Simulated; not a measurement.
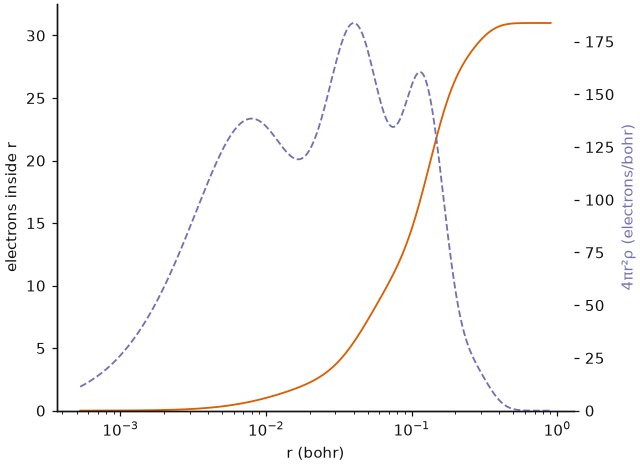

System: the americium ion Am⁶⁴⁺, configuration [Ar] 3d10 4s2 4p1 (high spin). Theory: scalar-relativistic Kohn-Sham, SCAN, spin-polarised, spherical densities, finite nucleus (computed with the in-house radial solver).

The plot shows the number of electrons inside radius r (solid) and the radial density 4πr²ρ (dashed).

Q: What does the plot show?

Answer: The count levels off at 31 electrons. Half of them lie within 0.106 bohr, 90 % within 0.231 bohr and 99 % within 0.392 bohr. The radial density has minima at 0.0167 and 0.0749 bohr, where the count stands at 1.8 and 10.9; these part the shells that the density resolves.

Timing: the run behind this took 0.28 s (wall time) on one thread (processor not recorded).
